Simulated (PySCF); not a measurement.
C₂HNS (n.equiv.cchs)

Input

```
{"job": {"kind": "sp", "xc": "wB97X", "basis": "ma-def2-TZVP", "d3": "d3bj", "grid": 2}, "charge": 0, "multiplicity": 1}
N      2.046251    -0.210602    -0.141396
C      0.897936    -0.060915    -0.064506
C     -0.512877     0.141293     0.032179
S     -1.595307    -1.059981     0.028565
H     -0.818421     1.196292     0.113087
```

Command:

```sh
OMP_NUM_THREADS=1 python redox_run.py task.json out
```

Geometry: PBE0-D3(BJ)/ma-def2-SVP.

Level of theory: PySCF, DFT single point, gas phase, functional wB97X.

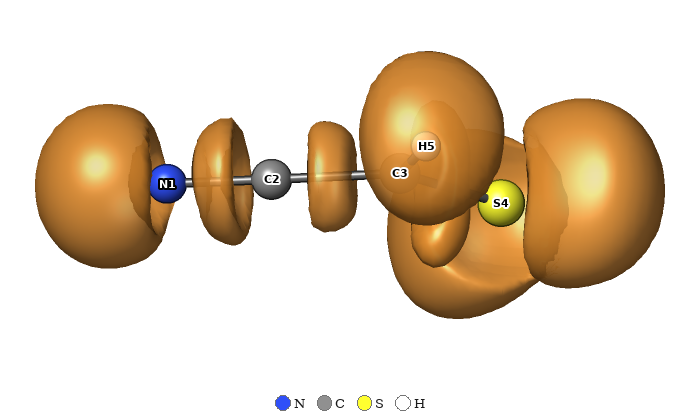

Figure 1. Isosurface of the electron localisation function at 0.8 (orange), seen from one side. Only the valence region is drawn (cores and ρ < 0.01 e/Å³ removed).

Q: Describe the localisation domains.

A: The surface consists of one region between bonded C–C atoms (shared pairs), one region between bonded C–N atoms (shared pairs), one region between bonded C–S atoms (shared pairs), one region around a hydrogen nucleus, one ring or bowl of non-bonding electrons around S and one lobe on N, pointing away from the bonds (lone pairs). Along the contacts the grid gives the following. C–N (1.16 Å): the ELF peaks at about 0.85 between the atoms: a short, multiple covalent bond. C–C (1.43 Å): the ELF peaks at about 0.95 between the atoms, as expected for a covalent bond.

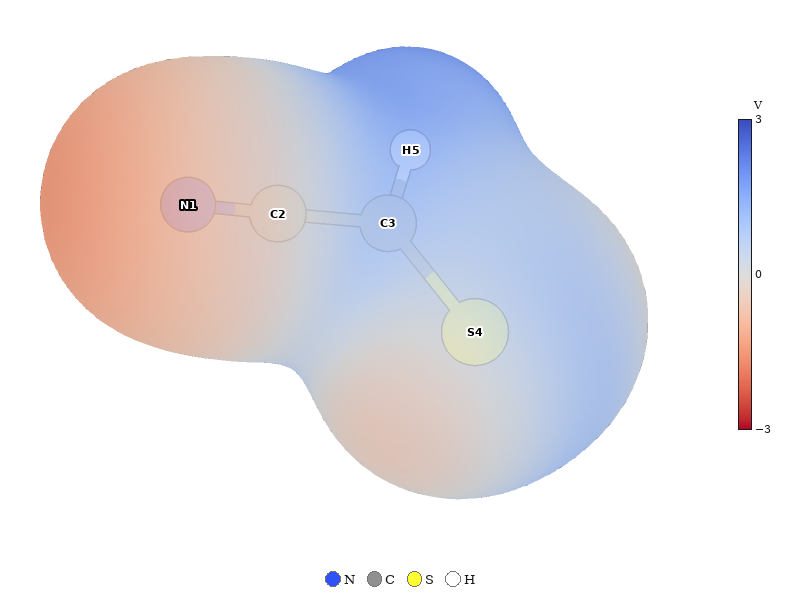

Figure 2. The electrostatic potential painted on the density surface at 0.002 e/bohr³, seen at a tilt; the colour scale runs from red (negative) to blue (positive).

Q: Where is the surface potential most negative and most positive?

A: The most negative region (about −1.4 V, or −32 kcal/mol for a unit charge) lies over N1, the most positive (about +2.0 V, or +46 kcal/mol for a unit charge) over H5. N1 is a likely acceptor of a hydrogen bond.

Q: What dipole moment does the calculation give?

A: Its dipole moment is 2.67 D.

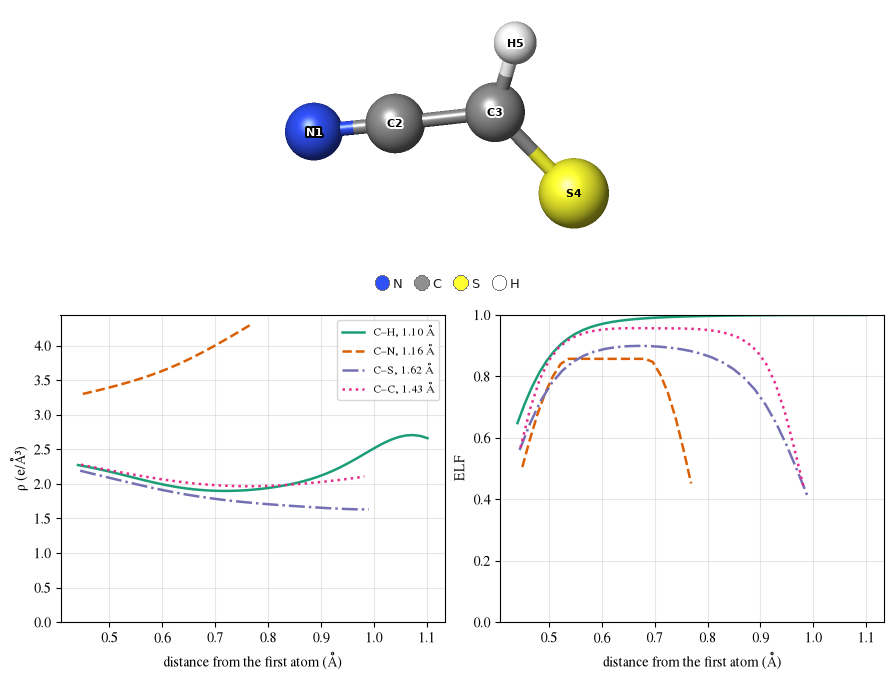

Figure 3. Total electron density and electron localisation function along straight lines between neighbouring atoms. The curves leave out the atomic cores. The structure is drawn too.

Q: What can be read from the curves?

A: C–H (1.10 Å): ρ is about 2.1 e/Å³ halfway; the ELF climbs to about 1 towards the hydrogen, as it does in any bond to H: an ordinary covalent bond to hydrogen.
C–N (1.16 Å): ρ at the midpoint is about 3.6 e/Å³; the ELF peaks at about 0.85 between the atoms (a multiple bond).
C–S (1.62 Å): ρ at the midpoint is about 1.7 e/Å³; the ELF peaks at about 0.90 between the atoms: a covalent bond.
C–C (1.43 Å): ρ is about 2 e/Å³ halfway; the ELF peaks at about 0.95 between the atoms, as expected for localised, covalent bonding.

Time and hardware: the PySCF run behind this (5 atoms in its input) needed 4.9 s (wall time) on one thread of Arm Neoverse V1, with a peak memory of 0.55 GiB. The host was shared, so the time is rough.
